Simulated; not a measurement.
Run report: LiMo2, single-point calculation

The run: single-point calculation of LiMo2 (Fd-3m, 6 atoms in the cell). Method and program: DFT, PBE, plane waves, PAW, no spin polarisation.

The structure was made by swapping elements on the sites of another compound; it need not be a known phase. Figures and captions count atoms from 1; the log counts them from 0 in places.

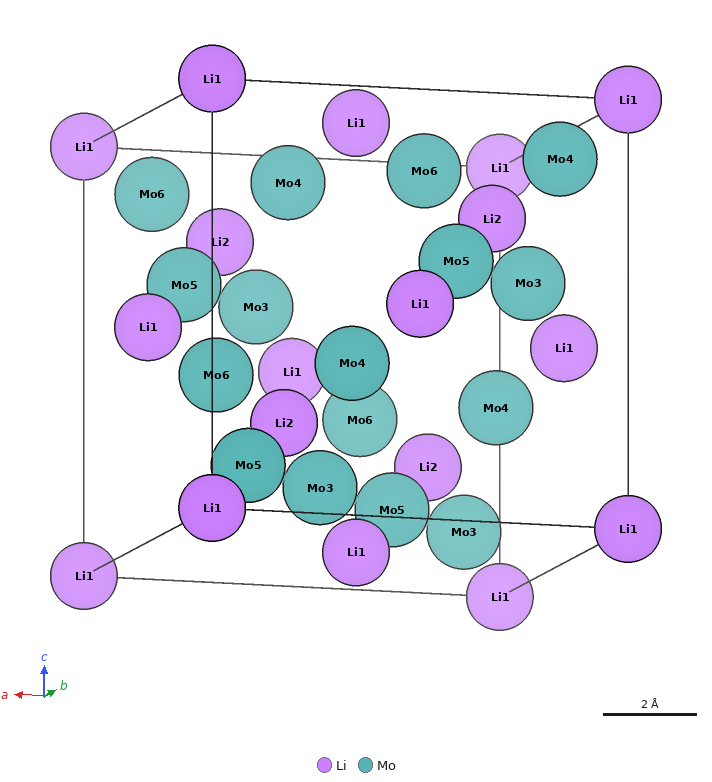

**Figure 1.** The input geometry (spheres-only view of the cell 4 times as large as that of the calculation, set on its symmetry axes, seen at an oblique angle; atoms are numbered from 1 in the order of the input).

**Key numbers**

```csv
quantity,value
outcome,converged
space group (tolerance 0.01 Å),Fd-3m (227)
electrons treated,62
free energy,−20206.3519 eV
Fermi energy,3.902 eV
gap on the k-point mesh,none (metallic)
pressure,0.00 GPa
largest force (length of the vector),under 0.001 eV/Å
hardware,"1 thread of Arm Neoverse V1, 24 GiB of memory available, shared host"
wall time,13 s
peak memory,0.67 GiB
```

**Remarks**

Settings chosen away from the usual ones: scf.mixing.preconditioner set to ldos; basis.ecutrho_ratio set to 8.

**The input**
```yaml
crystal:
  lattice:
    - [0.0, 4.6884567988, 4.6884567988]
    - [4.6884567988, 0.0, 4.6884567988]
    - [4.6884567988, 4.6884567988, 0.0]
  atoms:
    - { symbol: Li, position: [0.0, 0.0, 0.0] }
    - { symbol: Li, position: [0.25, 0.25, 0.25] }
    - { symbol: Mo, position: [0.125, 0.125, 0.125] }
    - { symbol: Mo, position: [0.625, 0.125, 0.125] }
    - { symbol: Mo, position: [0.125, 0.125, 0.625] }
    - { symbol: Mo, position: [0.125, 0.625, 0.125] }
basis:
  ecutwfc: 420
  ecutrho_ratio: 8
kpoints:
  mp_grid: { grid: [8, 8, 8] }
hamiltonian:
  xc: pbe
scf:
  occupations: { method: gaussian, width: 0.1 }
  mixing: { preconditioner: ldos }
output:
  forces: true
  eigenvalues: true
  stress: true
```

Launched with:
```bash
dft run input.yaml --threads 1 --pin off --max-ram 2560MiB --backend cpu --events-out ev --progress --plain --runs-dir out
```

**What the program printed**
```
Engine: dft, aarch64-unknown-linux-gnu
Pseudopotentials: kind: paw
Pseudopotential: Li, paw, valence charge 3, recommended cutoff 420 eV (normal), Li.paw
Pseudopotential: Mo, paw, valence charge 14, recommended cutoff 420 eV (normal), Mo.paw
Functional definition: PBE
  parameter kappa = 0.804
  parameter beta = 0.06672455060314922
  exchange = pbe_x(kappa = kappa, mu = beta*pi^2/3)
  correlation = pbe_c(beta = beta)
Crystal: 6 atoms, lattice volume = 206.120 Å³
Basis set: ecut = 420 eV, 4015 PW (Γ), exchange–correlation on 128×128×128 points (8 copies of the dense FFT grid, shifted against one another)
Bands: 38, of which v1, the nominal top of the filled ones, is band 31 counted from 1 (30 counted from 0)
Symmetry: 48 space group operations
Space group: Fd-3m (ITA 227), of the structure as read, at distance tolerance 5.9e-5 Å
k-points: 29 of 512
Non-local potential: Li, projectors of the file, l = 0: 3, l = 1: 2, l = 2: 1
Non-local potential: Mo, projectors of the file, l = 0: 3, l = 1: 2, l = 2: 2, l = 3: 1
PAW form: soft (Blöchl's): semilocal exchange-correlation on the pseudo side does not see the compensation charge
PAW one-centre angular grid: Li, 110 points (default); XC on 64 Gauss nodes
PAW one-centre angular grid: Mo, 590 points (default); XC on 64 Gauss nodes
Initial density: superposition of atomic densities (neutral atoms: chi_scale 0, normalization atom), corrected by the library's trained network
Initial wavefunctions: pseudopotential atomic-orbital guess
Functional: x = pbe(κ = 0.804, μ = 0.2195149727645171), c = pbe(β = 0.06672455060314922)
SCF iter   1: F=—  HF=-20206.385539 eV  |F-HF|=—  |Δ(HF+E_count)|=         —  Δρ=1.52e-2  dr2=2.70e-1  ethr=1.77e-3  ⟨swp⟩=5.1  Hψ=3814  notcnv=0
SCF iter   2: F=—  HF=-20206.354751 eV  |F-HF|=—  |Δ(HF+E_count)|=   3.08e-2  Δρ=8.31e-3  dr2=6.92e-2  ethr=4.35e-4  ⟨swp⟩=2.6  Hψ=2072  notcnv=0  defer=8
SCF iter   3: F=—  HF=-20206.349645 eV  |F-HF|=—  |Δ(HF+E_count)|=   5.11e-3  Δρ=5.24e-3  dr2=3.91e-2  ethr=1.12e-4  ⟨swp⟩=2.7  Hψ=2250  notcnv=0  defer=8
SCF iter   4: F=—  HF=-20206.351134 eV  |F-HF|=—  |Δ(HF+E_count)|=   1.49e-3  Δρ=1.12e-3  dr2=2.75e-3  ethr=6.31e-5  ⟨swp⟩=1.9  Hψ=1210  notcnv=0  defer=8
SCF iter   5: F=—  HF=-20206.351980 eV  |F-HF|=—  |Δ(HF+E_count)|=   8.46e-4  Δρ=2.77e-4  dr2=8.44e-5  ethr=4.44e-6  ⟨swp⟩=2.1  Hψ=1566  notcnv=0  defer=8
SCF iter   6: F=—  HF=-20206.351899 eV  |F-HF|=—  |Δ(HF+E_count)|=   8.14e-5  Δρ=1.44e-4  dr2=2.53e-5  ethr=1.36e-7  ⟨swp⟩=2.5  Hψ=1862  notcnv=0  defer=7
SCF iter   7: F=—  HF=-20206.351921 eV  |F-HF|=—  |Δ(HF+E_count)|=   2.25e-5  Δρ=4.28e-5  dr2=1.82e-6  ethr=4.08e-8  ⟨swp⟩=2.0  Hψ=1477  notcnv=0  defer=7
SCF iter   8: F=-20206.351924 eV  HF=-20206.351924 eV  |F-HF|=2.05e-7  |Δ(HF+E_count)|=   2.35e-6  Δρ=1.04e-5  dr2=8.13e-8  ethr=1.61e-10  ⟨swp⟩=4.7  Hψ=5087  notcnv=0
SCF 1 converged in 8 iterations: F = -20206.351924 eV  dr2 = 8.13e-8
  greatest PAW one-centre occupation: 1.001 electrons in one spin orbital (limit 2), on the Li atom at site 1 (counted from 0), in its partial waves of l = 0
```

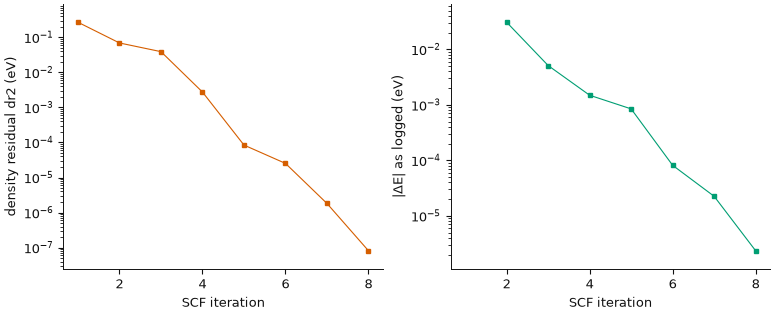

**Figure 2.** Convergence of the self-consistent field: density residual dr2 and size of the energy change against the SCF iteration. The residual falls at every step.

```
SCF converged after 8 iterations
Free energy (F): -20206.351924 eV
Harris-Foulkes:  -20206.351924 eV  (|F-HF|=2.05e-7)
Internal energy: -20206.274473 eV  (E = F + TS)
E sigma→0 (E₀):  -20206.313199 eV
Entropy (-TS):   -0.077450 eV (-12.908 meV/atom)
Fermi energy:    3.901604 eV
--- Per-component energies (eV) ---
  E_band       = -1292.382303
  E_kinetic    = 1800.367792
  E_local      = -8469.175010  (includes V_loc(G=0)·N_el)
  E_nonlocal   = 527.280930
  E_hartree    = 3186.948522
  E_xc         = -735.835356
  E_vxc        = -916.927464  (∫ρ·V_xc dr)
  E_paw        = -12852.822740  (= ΣΔE_a)
  E_vpaw       = -607.805316  (= ΣTr[D̂ρ^β])
  E_aug_tail   = -0.000045  (compensation charges beyond the density's cutoff)
  E_ewald      = -3663.038567
  E_smearing   = -0.077450  (= −TS)
  E_closure    = 0.000000  (closes the sum)
  Σ components = -20206.351924   (vs F -20206.351924, Δ=0.00e0)
--- Forces (eV/Å), atoms counted from 1 ---
  atom   1  Li     0.00000000     0.00000000    -0.00000000
  atom   2  Li    -0.00000000     0.00000000    -0.00000000
  atom   3  Mo     0.00000000    -0.00000000     0.00000000
  atom   4  Mo     0.00000000    -0.00000000    -0.00000000
  atom   5  Mo     0.00000000    -0.00000000     0.00000000
  atom   6  Mo     0.00000000    -0.00000000     0.00000000
  max |Σ_I F_I| component: 1.85e-17 eV/Å
--- Stress (GPa, compression-positive) ---
        0.000422      -0.000000       0.000000
       -0.000000       0.000422      -0.000000
        0.000000      -0.000000       0.000422
  P = ⅓ Tr σ = 0.0004 GPa (0.004 kbar)
--- Band table (eV; the first three rows and the last of 29) ---
  k-point 0: bands = ["-56.9084", "-56.8792", "-56.8792", "-56.8792", "-41.8435", "-41.7343", "-31.0489", "-31.0489", "-31.0489", "-31.0055", "-31.0055", "-30.9287", "-30.9287", "-30.9287", "-30.9281", "-30.9123", "-30.9123", "-30.9123", "0.9571", "1.1820", "1.1820", "1.1820", "2.6571", "2.6571", "2.9708", "3.1831", "3.1831", "3.1831", "4.2198", "4.2198", "4.2198", "4.6719", "4.6719", "4.6719", "4.7636", "4.7636", "5.8014", "5.8014"]
  k-point 1: bands = ["-56.9076", "-56.8800", "-56.8792", "-56.8792", "-41.8405", "-41.7374", "-31.0463", "-31.0463", "-31.0449", "-31.0042", "-31.0042", "-30.9315", "-30.9315", "-30.9293", "-30.9287", "-30.9151", "-30.9134", "-30.9134", "1.0201", "1.2335", "1.2376", "1.2376", "2.6797", "2.6797", "2.9997", "3.1775", "3.2265", "3.2265", "4.1526", "4.2056", "4.2056", "4.5457", "4.5457", "4.6683", "4.7123", "4.7123", "5.2691", "5.2691"]
  k-point 2: bands = ["-56.9054", "-56.8822", "-56.8792", "-56.8792", "-41.8321", "-41.7458", "-31.0401", "-31.0401", "-31.0341", "-30.9995", "-30.9995", "-30.9408", "-30.9408", "-30.9354", "-30.9287", "-30.9201", "-30.9152", "-30.9152", "1.1203", "1.3876", "1.3876", "1.4636", "2.7460", "2.7460", "3.0710", "3.1726", "3.3592", "3.3592", "3.9544", "4.0659", "4.0659", "4.2253", "4.2253", "4.6358", "4.6358", "4.6394", "4.6596", "4.8640"]
  k-point 28: bands = ["-56.8938", "-56.8938", "-56.8792", "-56.8792", "-41.7890", "-41.7890", "-31.0112", "-31.0112", "-30.9998", "-30.9998", "-30.9844", "-30.9844", "-30.9555", "-30.9555", "-30.9335", "-30.9335", "-30.9212", "-30.9212", "1.7478", "1.7478", "2.1260", "2.1260", "2.4979", "2.4979", "3.3931", "3.3931", "3.4748", "3.4748", "3.5344", "3.5344", "3.7555", "3.7555", "3.9525", "3.9525", "4.1582", "4.1582", "4.5673", "4.5673"]
```
